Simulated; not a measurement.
# CH4Cl2Si: molecular dynamics (part 1 of 5)

System: CH4Cl2Si.
Method: RKS PBE/6-31G*.

It belongs to a series of runs on one base structure; here: dynamics from the highest image of the converged band. Figures and captions count atoms from 1; the log counts them from 0 in places.

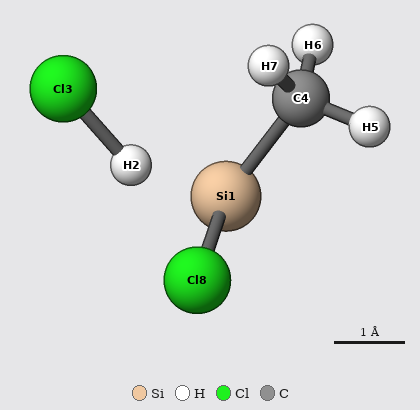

Fig. 1: The starting structure (ball-and-stick view, seen at a tilt; atoms are numbered from 1 in the order of the input). Bond lengths as drawn: Cl–H 1.52 Å, Cl–Si 2.09 Å, C–H 1.10 to 1.11 Å and C–Si 1.89 Å.

## Input file
```yaml
crystal:
  periodic: [false, false, false]
  atoms:
    - { symbol: Si, position_ang: [-0.544169, -0.093394, 0.402011] }
    - { symbol: H, position_ang: [0.946973, -0.152059, 1.289024] }
    - { symbol: Cl, position_ang: [2.267494, 0.263539, 0.663832] }
    - { symbol: C, position_ang: [-0.914736, 1.484934, -0.572746] }
    - { symbol: H, position_ang: [-1.99532, 1.532214, -0.802371] }
    - { symbol: H, position_ang: [-0.642076, 2.374418, 0.019502] }
    - { symbol: H, position_ang: [-0.365843, 1.504678, -1.529718] }
    - { symbol: Cl, position_ang: [-0.875423, -1.641129, -0.969632] }
basis:
  gaussian: { orbitals: "6-31G*" }
hamiltonian:
  xc: pbe
md:
  timestep: 0.5
  n_steps: 200
  ensemble: nve
  temperature: 300.0
  initial_velocities: maxwell_boltzmann
  seed: 3058
```

Hardware: 1 thread of Arm Neoverse V1, 24 GiB of memory available, shared host.

Launch command:
```bash
dft run input.yaml --threads 1 --pin off --max-ram 2048MiB --backend cpu --events-out ev --progress --plain --runs-dir out
```

## Output
```
Engine: dft, aarch64-unknown-linux-gnu
Functional definition: PBE
  parameter kappa = 0.804
  parameter beta = 0.06672455060314922
  exchange = pbe_x(kappa = kappa, mu = beta*pi^2/3)
  correlation = pbe_c(beta = beta)
1003 factors; their error is unknown
mean field evaluation 1: about -34002.0530 eV, gradient 5.0e1 eV
mean field evaluation 2: about -33991.5746 eV, gradient 7.3e1 eV
mean field evaluation 4: about -34007.7497 eV, gradient 8.4e0 eV
mean field evaluation 8: about -34008.0319 eV, gradient 2.3e-1 eV
mean field evaluation 16: about -34007.9691 eV, gradient 1.3e-4 eV
mean field -34007.96908586 eV, -1249.7698124761 hartree, gradient 2.9e-5 eV, S^2 0.000000; 0 other end points of the search recorded, 0 dependent functions left out
the calculation of the forces begins
reference -34007.96911572 eV, -1249.7698135733 hartree; 29, 29 occupied and 51, 51 virtual orbitals, 1003 factors
md step     0: t =     0.00 fs  T =   300.0 K  F+E_penalty+E_count = -34007.96908586 eV  E_kin = 0.232668 eV  conserved = -34007.73641787 eV  (27 SCF iters)
these checks for a lower state are left out or cut short: starts, cluster_reference, orbital_swaps, neighbouring_geometries, increment
1003 factors; their error is unknown
mean field -34007.96478538 eV, -1249.7696544361 hartree, gradient 1.2e-5 eV, S^2 0.000000; 0 other end points of the search recorded, 0 dependent functions left out
the calculation of the forces begins
reference -34007.96481524 eV, -1249.7696555335 hartree; 29, 29 occupied and 51, 51 virtual orbitals, 1003 factors
md step     1: t =     0.50 fs  T =   294.5 K  F+E_penalty+E_count = -34007.96478538 eV  E_kin = 0.228422 eV  conserved = -34007.73636300 eV  (32 SCF iters)
[... from here on the SCF iterations and repeated set-up lines of each step are left out, up to the last step ...]
md step     2: t =     1.00 fs  T =   279.1 K  F+E_penalty+E_count = -34007.95266416 eV  E_kin = 0.216485 eV  conserved = -34007.73617896 eV  (32 SCF iters)
md step     3: t =     1.50 fs  T =   257.5 K  F+E_penalty+E_count = -34007.93563571 eV  E_kin = 0.199717 eV  conserved = -34007.73591857 eV  (32 SCF iters)
md step     4: t =     2.00 fs  T =   234.8 K  F+E_penalty+E_count = -34007.91776746 eV  E_kin = 0.182096 eV  conserved = -34007.73567177 eV  (32 SCF iters)
md step     5: t =     2.50 fs  T =   215.8 K  F+E_penalty+E_count = -34007.90289392 eV  E_kin = 0.167365 eV  conserved = -34007.73552885 eV  (31 SCF iters)
md step     6: t =     3.00 fs  T =   203.3 K  F+E_penalty+E_count = -34007.89323897 eV  E_kin = 0.157702 eV  conserved = -34007.73553725 eV  (32 SCF iters)
md step     7: t =     3.50 fs  T =   197.3 K  F+E_penalty+E_count = -34007.88869896 eV  E_kin = 0.153023 eV  conserved = -34007.73567600 eV  (32 SCF iters)
md step     8: t =     4.00 fs  T =   195.1 K  F+E_penalty+E_count = -34007.88714511 eV  E_kin = 0.151274 eV  conserved = -34007.73587096 eV  (32 SCF iters)
md step     9: t =     4.50 fs  T =   192.8 K  F+E_penalty+E_count = -34007.88554746 eV  E_kin = 0.149514 eV  conserved = -34007.73603374 eV  (32 SCF iters)
md step    10: t =     5.00 fs  T =   187.3 K  F+E_penalty+E_count = -34007.88133395 eV  E_kin = 0.145233 eV  conserved = -34007.73610140 eV  (32 SCF iters)
md step    11: t =     5.50 fs  T =   177.1 K  F+E_penalty+E_count = -34007.87337974 eV  E_kin = 0.137324 eV  conserved = -34007.73605578 eV  (32 SCF iters)
md step    12: t =     6.00 fs  T =   163.0 K  F+E_penalty+E_count = -34007.86231890 eV  E_kin = 0.126399 eV  conserved = -34007.73592005 eV  (32 SCF iters)
md step    13: t =     6.50 fs  T =   147.6 K  F+E_penalty+E_count = -34007.85021491 eV  E_kin = 0.114474 eV  conserved = -34007.73574134 eV  (32 SCF iters)
md step    14: t =     7.00 fs  T =   134.4 K  F+E_penalty+E_count = -34007.83983498 eV  E_kin = 0.104262 eV  conserved = -34007.73557339 eV  (32 SCF iters)
md step    15: t =     7.50 fs  T =   126.8 K  F+E_penalty+E_count = -34007.83380518 eV  E_kin = 0.098343 eV  conserved = -34007.73546207 eV  (32 SCF iters)
md step    16: t =     8.00 fs  T =   126.9 K  F+E_penalty+E_count = -34007.83387335 eV  E_kin = 0.098436 eV  conserved = -34007.73543760 eV  (32 SCF iters)
md step    17: t =     8.50 fs  T =   135.3 K  F+E_penalty+E_count = -34007.84042297 eV  E_kin = 0.104913 eV  conserved = -34007.73550952 eV  (29 SCF iters)
md step    18: t =     9.00 fs  T =   150.4 K  F+E_penalty+E_count = -34007.85231831 eV  E_kin = 0.116652 eV  conserved = -34007.73566621 eV  (33 SCF iters)
md step    19: t =     9.50 fs  T =   169.2 K  F+E_penalty+E_count = -34007.86709726 eV  E_kin = 0.131222 eV  conserved = -34007.73587560 eV  (32 SCF iters)
md step    20: t =    10.00 fs  T =   187.5 K  F+E_penalty+E_count = -34007.88148414 eV  E_kin = 0.145393 eV  conserved = -34007.73609137 eV  (32 SCF iters)
md step    21: t =    10.50 fs  T =   201.0 K  F+E_penalty+E_count = -34007.89213603 eV  E_kin = 0.155876 eV  conserved = -34007.73625988 eV  (32 SCF iters)
md step    22: t =    11.00 fs  T =   206.5 K  F+E_penalty+E_count = -34007.89649212 eV  E_kin = 0.160160 eV  conserved = -34007.73633230 eV  (32 SCF iters)
md step    23: t =    11.50 fs  T =   202.8 K  F+E_penalty+E_count = -34007.89353018 eV  E_kin = 0.157249 eV  conserved = -34007.73628077 eV  (32 SCF iters)
md step    24: t =    12.00 fs  T =   190.9 K  F+E_penalty+E_count = -34007.88418025 eV  E_kin = 0.148068 eV  conserved = -34007.73611264 eV  (31 SCF iters)
md step    25: t =    12.50 fs  T =   174.4 K  F+E_penalty+E_count = -34007.87116686 eV  E_kin = 0.135287 eV  conserved = -34007.73587968 eV  (32 SCF iters)
md step    26: t =    13.00 fs  T =   158.0 K  F+E_penalty+E_count = -34007.85818356 eV  E_kin = 0.122519 eV  conserved = -34007.73566470 eV  (32 SCF iters)
md step    27: t =    13.50 fs  T =   145.8 K  F+E_penalty+E_count = -34007.84860484 eV  E_kin = 0.113055 eV  conserved = -34007.73554958 eV  (31 SCF iters)
md step    28: t =    14.00 fs  T =   140.1 K  F+E_penalty+E_count = -34007.84423198 eV  E_kin = 0.108656 eV  conserved = -34007.73557596 eV  (31 SCF iters)
md step    29: t =    14.50 fs  T =   140.5 K  F+E_penalty+E_count = -34007.84465938 eV  E_kin = 0.108936 eV  conserved = -34007.73572365 eV  (32 SCF iters)
md step    30: t =    15.00 fs  T =   144.0 K  F+E_penalty+E_count = -34007.84758288 eV  E_kin = 0.111662 eV  conserved = -34007.73592119 eV  (32 SCF iters)
md step    31: t =    15.50 fs  T =   146.7 K  F+E_penalty+E_count = -34007.84988968 eV  E_kin = 0.113807 eV  conserved = -34007.73608273 eV  (32 SCF iters)
md step    32: t =    16.00 fs  T =   145.5 K  F+E_penalty+E_count = -34007.84898589 eV  E_kin = 0.112840 eV  conserved = -34007.73614602 eV  (32 SCF iters)
md step    33: t =    16.50 fs  T =   138.9 K  F+E_penalty+E_count = -34007.84378085 eV  E_kin = 0.107689 eV  conserved = -34007.73609215 eV  (32 SCF iters)
md step    34: t =    17.00 fs  T =   127.7 K  F+E_penalty+E_count = -34007.83500891 eV  E_kin = 0.099065 eV  conserved = -34007.73594421 eV  (31 SCF iters)
md step    35: t =    17.50 fs  T =   114.9 K  F+E_penalty+E_count = -34007.82490025 eV  E_kin = 0.089149 eV  conserved = -34007.73575124 eV  (32 SCF iters)
md step    36: t =    18.00 fs  T =   104.3 K  F+E_penalty+E_count = -34007.81643287 eV  E_kin = 0.080864 eV  conserved = -34007.73556850 eV  (28 SCF iters)
md step    37: t =    18.50 fs  T =    99.3 K  F+E_penalty+E_count = -34007.81245847 eV  E_kin = 0.077015 eV  conserved = -34007.73544365 eV  (31 SCF iters)
md step    38: t =    19.00 fs  T =   102.6 K  F+E_penalty+E_count = -34007.81494047 eV  E_kin = 0.079534 eV  conserved = -34007.73540658 eV  (23 SCF iters)
md step    39: t =    19.50 fs  T =   114.8 K  F+E_penalty+E_count = -34007.82446507 eV  E_kin = 0.088999 eV  conserved = -34007.73546559 eV  (31 SCF iters)
md step    40: t =    20.00 fs  T =   134.7 K  F+E_penalty+E_count = -34007.84009601 eV  E_kin = 0.104487 eV  conserved = -34007.73560868 eV  (32 SCF iters)
md step    41: t =    20.50 fs  T =   159.6 K  F+E_penalty+E_count = -34007.85956894 eV  E_kin = 0.123764 eV  conserved = -34007.73580540 eV  (32 SCF iters)
md step    42: t =    21.00 fs  T =   185.4 K  F+E_penalty+E_count = -34007.87977651 eV  E_kin = 0.143763 eV  conserved = -34007.73601306 eV  (31 SCF iters)
md step    43: t =    21.50 fs  T =   207.9 K  F+E_penalty+E_count = -34007.89745278 eV  E_kin = 0.161270 eV  conserved = -34007.73618319 eV  (31 SCF iters)
md step    44: t =    22.00 fs  T =   223.9 K  F+E_penalty+E_count = -34007.90994171 eV  E_kin = 0.173670 eV  conserved = -34007.73627178 eV  (32 SCF iters)
md step    45: t =    22.50 fs  T =   231.6 K  F+E_penalty+E_count = -34007.91588760 eV  E_kin = 0.179636 eV  conserved = -34007.73625161 eV  (32 SCF iters)
md step    46: t =    23.00 fs  T =   231.5 K  F+E_penalty+E_count = -34007.91564393 eV  E_kin = 0.179518 eV  conserved = -34007.73612627 eV  (31 SCF iters)
md step    47: t =    23.50 fs  T =   226.0 K  F+E_penalty+E_count = -34007.91119181 eV  E_kin = 0.175254 eV  conserved = -34007.73593760 eV  (31 SCF iters)
md step    48: t =    24.00 fs  T =   218.8 K  F+E_penalty+E_count = -34007.90547173 eV  E_kin = 0.169714 eV  conserved = -34007.73575729 eV  (32 SCF iters)
md step    49: t =    24.50 fs  T =   213.5 K  F+E_penalty+E_count = -34007.90127605 eV  E_kin = 0.165617 eV  conserved = -34007.73565912 eV  (31 SCF iters)
md step    50: t =    25.00 fs  T =   212.0 K  F+E_penalty+E_count = -34007.90012605 eV  E_kin = 0.164443 eV  conserved = -34007.73568328 eV  (31 SCF iters)
md step    51: t =    25.50 fs  T =   213.8 K  F+E_penalty+E_count = -34007.90166302 eV  E_kin = 0.165848 eV  conserved = -34007.73581503 eV  (32 SCF iters)
md step    52: t =    26.00 fs  T =   216.5 K  F+E_penalty+E_count = -34007.90387385 eV  E_kin = 0.167883 eV  conserved = -34007.73599103 eV  (31 SCF iters)
md step    53: t =    26.50 fs  T =   216.5 K  F+E_penalty+E_count = -34007.90404909 eV  E_kin = 0.167917 eV  conserved = -34007.73613203 eV  (30 SCF iters)
md step    54: t =    27.00 fs  T =   211.2 K  F+E_penalty+E_count = -34007.89999691 eV  E_kin = 0.163819 eV  conserved = -34007.73617834 eV  (31 SCF iters)
md step    55: t =    27.50 fs  T =   199.7 K  F+E_penalty+E_count = -34007.89096860 eV  E_kin = 0.154857 eV  conserved = -34007.73611186 eV  (28 SCF iters)
md step    56: t =    28.00 fs  T =   183.1 K  F+E_penalty+E_count = -34007.87795955 eV  E_kin = 0.142004 eV  conserved = -34007.73595585 eV  (30 SCF iters)
md step    57: t =    28.50 fs  T =   164.5 K  F+E_penalty+E_count = -34007.86336970 eV  E_kin = 0.127610 eV  conserved = -34007.73576014 eV  (29 SCF iters)
md step    58: t =    29.00 fs  T =   147.8 K  F+E_penalty+E_count = -34007.85023993 eV  E_kin = 0.114659 eV  conserved = -34007.73558122 eV  (31 SCF iters)
md step    59: t =    29.50 fs  T =   136.5 K  F+E_penalty+E_count = -34007.84136817 eV  E_kin = 0.105903 eV  conserved = -34007.73546548 eV  (31 SCF iters)
md step    60: t =    30.00 fs  T =   133.0 K  F+E_penalty+E_count = -34007.83857414 eV  E_kin = 0.103135 eV  conserved = -34007.73543880 eV  (30 SCF iters)
md step    61: t =    30.50 fs  T =   137.7 K  F+E_penalty+E_count = -34007.84228250 eV  E_kin = 0.106779 eV  conserved = -34007.73550347 eV  (30 SCF iters)
md step    62: t =    31.00 fs  T =   149.4 K  F+E_penalty+E_count = -34007.85147847 eV  E_kin = 0.115837 eV  conserved = -34007.73564152 eV  (30 SCF iters)
md step    63: t =    31.50 fs  T =   165.3 K  F+E_penalty+E_count = -34007.86399262 eV  E_kin = 0.128173 eV  conserved = -34007.73581996 eV  (30 SCF iters)
md step    64: t =    32.00 fs  T =   181.8 K  F+E_penalty+E_count = -34007.87702418 eV  E_kin = 0.141025 eV  conserved = -34007.73599907 eV  (30 SCF iters)
md step    65: t =    32.50 fs  T =   195.5 K  F+E_penalty+E_count = -34007.88778740 eV  E_kin = 0.151650 eV  conserved = -34007.73613704 eV  (30 SCF iters)
md step    66: t =    33.00 fs  T =   203.7 K  F+E_penalty+E_count = -34007.89417350 eV  E_kin = 0.157974 eV  conserved = -34007.73619905 eV  (30 SCF iters)
md step    67: t =    33.50 fs  T =   205.2 K  F+E_penalty+E_count = -34007.89529063 eV  E_kin = 0.159123 eV  conserved = -34007.73616724 eV  (30 SCF iters)
md step    68: t =    34.00 fs  T =   200.7 K  F+E_penalty+E_count = -34007.89172408 eV  E_kin = 0.155674 eV  conserved = -34007.73605046 eV  (30 SCF iters)
md step    69: t =    34.50 fs  T =   192.7 K  F+E_penalty+E_count = -34007.88536979 eV  E_kin = 0.149481 eV  conserved = -34007.73588858 eV  (30 SCF iters)
md step    70: t =    35.00 fs  T =   184.4 K  F+E_penalty+E_count = -34007.87879313 eV  E_kin = 0.143050 eV  conserved = -34007.73574346 eV  (30 SCF iters)
md step    71: t =    35.50 fs  T =   178.7 K  F+E_penalty+E_count = -34007.87426253 eV  E_kin = 0.138586 eV  conserved = -34007.73567637 eV  (30 SCF iters)
md step    72: t =    36.00 fs  T =   176.8 K  F+E_penalty+E_count = -34007.87281252 eV  E_kin = 0.137094 eV  conserved = -34007.73571882 eV  (30 SCF iters)
md step    73: t =    36.50 fs  T =   177.8 K  F+E_penalty+E_count = -34007.87376873 eV  E_kin = 0.137914 eV  conserved = -34007.73585494 eV  (30 SCF iters)
md step    74: t =    37.00 fs  T =   179.2 K  F+E_penalty+E_count = -34007.87500158 eV  E_kin = 0.138976 eV  conserved = -34007.73602573 eV  (28 SCF iters)
md step    75: t =    37.50 fs  T =   177.5 K  F+E_penalty+E_count = -34007.87383118 eV  E_kin = 0.137675 eV  conserved = -34007.73615661 eV  (30 SCF iters)
md step    76: t =    38.00 fs  T =   170.2 K  F+E_penalty+E_count = -34007.86817389 eV  E_kin = 0.131982 eV  conserved = -34007.73619145 eV  (30 SCF iters)
md step    77: t =    38.50 fs  T =   156.4 K  F+E_penalty+E_count = -34007.85741985 eV  E_kin = 0.121306 eV  conserved = -34007.73611386 eV  (30 SCF iters)
md step    78: t =    39.00 fs  T =   137.6 K  F+E_penalty+E_count = -34007.84270450 eV  E_kin = 0.106755 eV  conserved = -34007.73594918 eV  (30 SCF iters)
md step    79: t =    39.50 fs  T =   117.1 K  F+E_penalty+E_count = -34007.82653714 eV  E_kin = 0.090788 eV  conserved = -34007.73574931 eV  (31 SCF iters)
md step    80: t =    40.00 fs  T =    98.6 K  F+E_penalty+E_count = -34007.81200746 eV  E_kin = 0.076436 eV  conserved = -34007.73557100 eV  (32 SCF iters)
md step    81: t =    40.50 fs  T =    85.7 K  F+E_penalty+E_count = -34007.80189771 eV  E_kin = 0.066440 eV  conserved = -34007.73545803 eV  (31 SCF iters)
md step    82: t =    41.00 fs  T =    80.7 K  F+E_penalty+E_count = -34007.79798608 eV  E_kin = 0.062555 eV  conserved = -34007.73543131 eV  (24 SCF iters)
md step    83: t =    41.50 fs  T =    84.1 K  F+E_penalty+E_count = -34007.80070130 eV  E_kin = 0.065213 eV  conserved = -34007.73548845 eV  (24 SCF iters)
md step    84: t =    42.00 fs  T =    94.8 K  F+E_penalty+E_count = -34007.80914630 eV  E_kin = 0.073537 eV  conserved = -34007.73560973 eV  (30 SCF iters)
md step    85: t =    42.50 fs  T =   110.4 K  F+E_penalty+E_count = -34007.82140941 eV  E_kin = 0.085645 eV  conserved = -34007.73576422 eV  (31 SCF iters)
md step    86: t =    43.00 fs  T =   127.8 K  F+E_penalty+E_count = -34007.83505525 eV  E_kin = 0.099138 eV  conserved = -34007.73591691 eV  (31 SCF iters)
md step    87: t =    43.50 fs  T =   144.0 K  F+E_penalty+E_count = -34007.84769084 eV  E_kin = 0.111658 eV  conserved = -34007.73603324 eV  (31 SCF iters)
md step    88: t =    44.00 fs  T =   156.6 K  F+E_penalty+E_count = -34007.85752001 eV  E_kin = 0.121435 eV  conserved = -34007.73608478 eV  (31 SCF iters)
md step    89: t =    44.50 fs  T =   164.7 K  F+E_penalty+E_count = -34007.86378425 eV  E_kin = 0.127726 eV  conserved = -34007.73605821 eV  (30 SCF iters)
md step    90: t =    45.00 fs  T =   168.9 K  F+E_penalty+E_count = -34007.86695614 eV  E_kin = 0.130993 eV  conserved = -34007.73596323 eV  (31 SCF iters)
md step    91: t =    45.50 fs  T =   171.1 K  F+E_penalty+E_count = -34007.86856335 eV  E_kin = 0.132727 eV  conserved = -34007.73583625 eV  (31 SCF iters)
md step    92: t =    46.00 fs  T =   173.9 K  F+E_penalty+E_count = -34007.87060656 eV  E_kin = 0.134875 eV  conserved = -34007.73573162 eV  (31 SCF iters)
md step    93: t =    46.50 fs  T =   179.2 K  F+E_penalty+E_count = -34007.87471448 eV  E_kin = 0.139013 eV  conserved = -34007.73570104 eV  (28 SCF iters)
md step    94: t =    47.00 fs  T =   187.7 K  F+E_penalty+E_count = -34007.88135624 eV  E_kin = 0.145588 eV  conserved = -34007.73576837 eV  (30 SCF iters)
md step    95: t =    47.50 fs  T =   198.0 K  F+E_penalty+E_count = -34007.88948630 eV  E_kin = 0.153572 eV  conserved = -34007.73591440 eV  (31 SCF iters)
md step    96: t =    48.00 fs  T =   207.3 K  F+E_penalty+E_count = -34007.89684145 eV  E_kin = 0.160758 eV  conserved = -34007.73608375 eV  (30 SCF iters)
md step    97: t =    48.50 fs  T =   212.2 K  F+E_penalty+E_count = -34007.90079405 eV  E_kin = 0.164585 eV  conserved = -34007.73620878 eV  (30 SCF iters)
md step    98: t =    49.00 fs  T =   210.4 K  F+E_penalty+E_count = -34007.89938874 eV  E_kin = 0.163148 eV  conserved = -34007.73624034 eV  (30 SCF iters)
md step    99: t =    49.50 fs  T =   201.1 K  F+E_penalty+E_count = -34007.89210608 eV  E_kin = 0.155940 eV  conserved = -34007.73616634 eV  (30 SCF iters)
md step   100: t =    50.00 fs  T =   185.7 K  F+E_penalty+E_count = -34007.88006181 eV  E_kin = 0.144049 eV  conserved = -34007.73601265 eV  (30 SCF iters)
md step   101: t =    50.50 fs  T =   167.4 K  F+E_penalty+E_count = -34007.86562543 eV  E_kin = 0.129798 eV  conserved = -34007.73582759 eV  (30 SCF iters)
md step   102: t =    51.00 fs  T =   149.6 K  F+E_penalty+E_count = -34007.85167949 eV  E_kin = 0.116018 eV  conserved = -34007.73566187 eV  (31 SCF iters)
md step   103: t =    51.50 fs  T =   135.7 K  F+E_penalty+E_count = -34007.84082832 eV  E_kin = 0.105276 eV  conserved = -34007.73555217 eV  (31 SCF iters)
md step   104: t =    52.00 fs  T =   128.0 K  F+E_penalty+E_count = -34007.83481338 eV  E_kin = 0.099299 eV  conserved = -34007.73551395 eV  (31 SCF iters)
md step   105: t =    52.50 fs  T =   127.3 K  F+E_penalty+E_count = -34007.83425495 eV  E_kin = 0.098712 eV  conserved = -34007.73554307 eV  (31 SCF iters)
md step   106: t =    53.00 fs  T =   132.9 K  F+E_penalty+E_count = -34007.83870457 eV  E_kin = 0.103082 eV  conserved = -34007.73562236 eV  (31 SCF iters)
md step   107: t =    53.50 fs  T =   143.4 K  F+E_penalty+E_count = -34007.84691328 eV  E_kin = 0.111185 eV  conserved = -34007.73572864 eV  (31 SCF iters)
md step   108: t =    54.00 fs  T =   156.5 K  F+E_penalty+E_count = -34007.85720912 eV  E_kin = 0.121372 eV  conserved = -34007.73583672 eV  (31 SCF iters)
md step   109: t =    54.50 fs  T =   170.2 K  F+E_penalty+E_count = -34007.86790352 eV  E_kin = 0.131980 eV  conserved = -34007.73592363 eV  (31 SCF iters)
md step   110: t =    55.00 fs  T =   182.7 K  F+E_penalty+E_count = -34007.87766005 eV  E_kin = 0.141688 eV  conserved = -34007.73597234 eV  (31 SCF iters)
md step   111: t =    55.50 fs  T =   193.1 K  F+E_penalty+E_count = -34007.88575958 eV  E_kin = 0.149783 eV  conserved = -34007.73597626 eV  (31 SCF iters)
md step   112: t =    56.00 fs  T =   201.5 K  F+E_penalty+E_count = -34007.89219316 eV  E_kin = 0.156251 eV  conserved = -34007.73594249 eV  (27 SCF iters)
md step   113: t =    56.50 fs  T =   208.4 K  F+E_penalty+E_count = -34007.89753814 eV  E_kin = 0.161647 eV  conserved = -34007.73589067 eV  (31 SCF iters)
```

Run time: the PBE/6-31G* dynamics run behind this (8 atoms in its input) took 8.9 min of wall time on one thread of Arm Neoverse V1. The machine was shared, and the program was a development build.
